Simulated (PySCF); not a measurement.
**Two runs on C3H6O2Si**

System: C3H6O2Si.
Method of run 1: GIAO PBE0/6-31G* NMR shielding, non-relativistic, gas phase (PySCF 2.14.0).

The geometry comes from this level: PBE0-D3(BJ)/def2-SVP. Text and figures count atoms from 1; the logs count them from 0 in places.

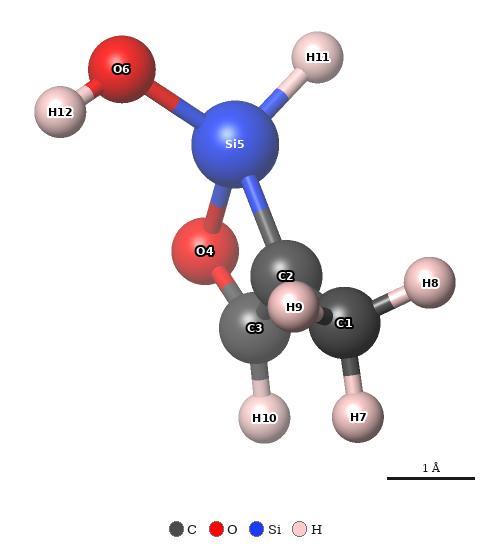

Figure 1. The structure (ball-and-stick view, seen at a tilt; atoms are numbered from 1 in the order of the input).

Input file, run 1:
```
{"job": {"kind": "nmr", "xc": "PBE0", "basis": "6-31G*", "pop": true}, "charge": 0, "multiplicity": 1}
C      1.372105     0.833882    -0.667572
C      0.342783     0.033263     0.043798
C      0.392085    -0.628066     1.222872
O     -0.792166    -1.273616     1.498804
Si    -1.336824    -0.730114    -0.059816
O     -2.732521     0.146217    -0.032150
H      2.293619     0.927733    -0.071349
H      1.648140     0.378345    -1.632873
H      1.016019     1.852863    -0.891779
H      1.202860    -0.742087     1.955070
H     -1.612627    -1.857794    -0.977603
H     -2.722664     0.958469     0.483709
```

The first line tells a small driver script what to run in PySCF; the rest is the geometry in Å.

Command:
```bash
OMP_NUM_THREADS=1 python <driver script> task.json out
```

Hardware: 1 CPU thread, shared host.

Output (run 1):
```
coarse grid: 10776 points
cycle   1  E = -557.3575420954  dE =  9.309e-01  |g| = 8.939e-01  |ddm| = 3.279e+00
cycle   2  E = -557.1681586534  dE =  1.894e-01  |g| = 1.339e+00  |ddm| = 1.667e+00
cycle   3  E = -557.5096424122  dE = -3.415e-01  |g| = 1.533e-01  |ddm| = 1.101e+00
cycle   4  E = -557.5144845972  dE = -4.842e-03  |g| = 6.546e-02  |ddm| = 2.062e-01
cycle   5  E = -557.5154236825  dE = -9.391e-04  |g| = 2.573e-02  |ddm| = 7.643e-02
cycle   6  E = -557.5155827805  dE = -1.591e-04  |g| = 3.938e-03  |ddm| = 2.596e-02
cycle   7  E = -557.5155860815  dE = -3.301e-06  |g| = 1.202e-03  |ddm| = 4.259e-03
final grid: 100200 points
cycle   8  E = -557.4541072107  dE = -1.037e-05  |g| = 8.694e-03  |ddm| = 1.584e-02
cycle   9  E = -557.4540788893  dE =  2.832e-05  |g| = 1.442e-02  |ddm| = 1.919e-02
cycle  10  E = -557.4541235512  dE = -4.466e-05  |g| = 1.756e-03  |ddm| = 1.285e-02
cycle  11  E = -557.4541242732  dE = -7.220e-07  |g| = 2.751e-04  |ddm| = 1.653e-03
cycle  12  E = -557.4541242880  dE = -1.481e-08  |g| = 9.765e-05  |ddm| = 2.943e-04
cycle  13  E = -557.4541242902  dE = -2.221e-09  |g| = 1.689e-05  |ddm| = 9.875e-05
cycle  14  E = -557.4541242903  dE = -6.753e-11  |g| = 4.826e-06  |ddm| = 2.311e-05
converged SCF energy = -557.4541242903

GIAO shielding tensors (ppm)
atom      isotropic    diamagn.    paramagn.     s11        s22        s33       span
  0 C      182.487     250.188     -67.701    172.168    180.729    194.563     22.395
  1 C       89.434     251.245    -161.810     13.947     99.767    154.588    140.641
  2 C       38.195     258.092    -219.897    -67.200     73.464    108.320    175.520
  3 O      196.143     397.769    -201.627    131.389    192.581    264.458    133.069
  4 Si     411.306     881.091    -469.785    393.903    403.577    436.436     42.533
  5 O      263.621     390.375    -126.754    225.910    269.899    295.054     69.144
  6 H       30.544      29.640       0.904     26.864     29.276     35.492      8.628
  7 H       30.560      29.424       1.136     26.296     28.848     36.537     10.241
  8 H       30.594      29.768       0.827     26.280     29.254     36.249      9.969
  9 H       24.676      29.651      -4.975     23.117     23.617     27.294      4.177
 10 H       26.448      29.254      -2.806     23.301     24.086     31.955      8.654
 11 H       29.570      28.900       0.671     22.955     25.739     40.017     17.061
```

For run 2 the input was changed thus:
```diff
-"basis": "6-31G*"
+"basis": "def2-SVP"
```

How does run 2 compare with run 1?

The total energy of run 2 is 165.5 kcal/mol higher, which measures the change of settings and not a stability. The HOMO goes from −6.30 to −6.47 eV. The LUMO goes from 0.26 to 0.06 eV. The dipole moment goes from 2.23 to 2.15 D. Of all shieldings, the largest change is that of Si5, by +12.2 ppm. The number of SCF iterations is the same. The basis functions go from 100 to 118.

Output (run 2):
```
coarse grid: 10776 points
cycle   1  E = -556.9512419065  dE =  8.849e-01  |g| = 8.903e-01  |ddm| = 3.634e+00
cycle   2  E = -556.7550768291  dE =  1.962e-01  |g| = 1.348e+00  |ddm| = 1.901e+00
cycle   3  E = -557.1005829055  dE = -3.455e-01  |g| = 1.517e-01  |ddm| = 1.270e+00
cycle   4  E = -557.1051275552  dE = -4.545e-03  |g| = 7.058e-02  |ddm| = 2.156e-01
cycle   5  E = -557.1062555279  dE = -1.128e-03  |g| = 2.461e-02  |ddm| = 8.489e-02
cycle   6  E = -557.1064012195  dE = -1.457e-04  |g| = 4.057e-03  |ddm| = 2.743e-02
cycle   7  E = -557.1064047388  dE = -3.519e-06  |g| = 1.168e-03  |ddm| = 4.711e-03
final grid: 100200 points
cycle   8  E = -557.1903871512  dE = -1.259e-05  |g| = 9.340e-03  |ddm| = 1.995e-02
cycle   9  E = -557.1903531767  dE =  3.397e-05  |g| = 1.575e-02  |ddm| = 2.140e-02
cycle  10  E = -557.1904051576  dE = -5.198e-05  |g| = 1.759e-03  |ddm| = 1.463e-02
cycle  11  E = -557.1904058876  dE = -7.300e-07  |g| = 2.784e-04  |ddm| = 1.803e-03
cycle  12  E = -557.1904059029  dE = -1.524e-08  |g| = 9.430e-05  |ddm| = 3.248e-04
cycle  13  E = -557.1904059049  dE = -2.088e-09  |g| = 1.647e-05  |ddm| = 1.005e-04
cycle  14  E = -557.1904059050  dE = -6.503e-11  |g| = 5.071e-06  |ddm| = 2.569e-05
converged SCF energy = -557.1904059050

GIAO shielding tensors (ppm)
atom      isotropic    diamagn.    paramagn.     s11        s22        s33       span
  0 C      183.437     245.549     -62.112    173.182    182.154    194.976     21.794
  1 C       84.109     258.067    -173.958      3.161     91.209    157.956    154.795
  2 C       33.331     255.451    -222.120    -76.068     68.088    107.972    184.040
  3 O      193.551     398.335    -204.783    125.207    183.256    272.191    146.983
  4 Si     423.509     882.466    -458.958    408.807    415.292    446.426     37.619
  5 O      274.432     386.152    -111.721    237.940    278.745    306.610     68.670
  6 H       29.932      29.285       0.648     26.180     28.360     35.257      9.077
  7 H       29.962      29.163       0.799     25.441     28.110     36.335     10.894
  8 H       29.997      29.706       0.292     25.499     28.453     36.040     10.541
  9 H       24.180      31.684      -7.504     22.425     23.155     26.960      4.535
 10 H       26.338      29.391      -3.053     23.043     24.079     31.890      8.846
 11 H       29.153      31.778      -2.625     22.207     24.868     40.384     18.178
```

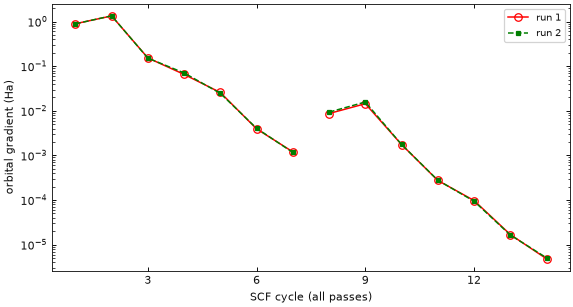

Figure 2. Convergence of the two runs: orbital gradient against the SCF cycle. A break in a curve parts two SCF passes (coarse and final grid). Run 1 takes 14 cycles in all, and run 2 takes 14.

The two runs side by side:

```tsv
quantity	run 1	run 2
outcome	converged	converged
total energy (hartree)	−557.454124	−557.190406
HOMO (eV)	−6.30	−6.47
LUMO (eV)	0.26	0.06
dipole moment (D)	2.23	2.15
shielding of C1 (ppm)	182.5	183.4
shielding of C2 (ppm)	89.4	84.1
shielding of C3 (ppm)	38.2	33.3
shielding of O4 (ppm)	196.1	193.6
shielding of Si5 (ppm)	411.3	423.5
shielding of O6 (ppm)	263.6	274.4
shielding of H7 (ppm)	30.5	29.9
SCF iterations	14	14
basis functions	100	118
wall time (shared host)	13 s	15 s
```

Hardware used for the timed runs behind this: one thread of Arm Neoverse N1. The machines were shared with other jobs.
